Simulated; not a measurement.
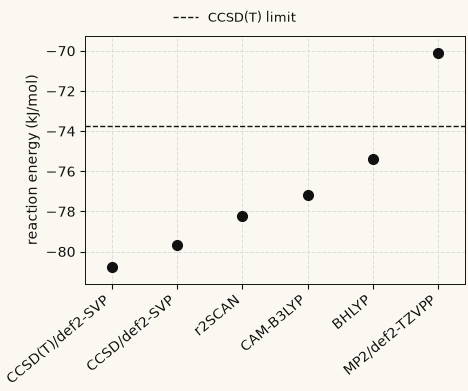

Electronic reaction energy of CH₆InN (N[CH2][InH2]) + CH₄O (CO) → CH₅InO (C[O][InH2]) + CH₅N (CN) (SMILES in brackets) at several levels (functionals in def2-TZVPP unless a basis is named), isolated molecules at PBE0-D4 triple-zeta geometries, minima by their frequencies, no zero-point or thermal terms. The line is frozen-core CCSD(T) at the basis limit (MP2 extrapolated from triple and quadruple zeta, plus CCSD(T) less MP2 in a smaller set). The distance of CCSD(T)/def2-SVP, CCSD/def2-SVP and MP2/def2-TZVPP to the limit includes basis error. Core potentials past Kr.

What do zero-point energy and temperature add?

Zero-point change 1.8 kJ/mol; at 298.15 K and 1 bar the CCSD(T) limit plus thermal terms gives an enthalpy of reaction of −72.4 and a free energy of −71.3 kJ/mol (harmonic PBE0-D4 modes, ideal gas).

What range do the values span, the line included?

From −80.8 kJ/mol (CCSD(T)/def2-SVP) to −70.1 kJ/mol (MP2/def2-TZVPP).

Caveats: outer-core shells are correlated without core-valence functions, which makes the correlated values less sure; spin-orbit coupling is left out, and with In it can shift these values.
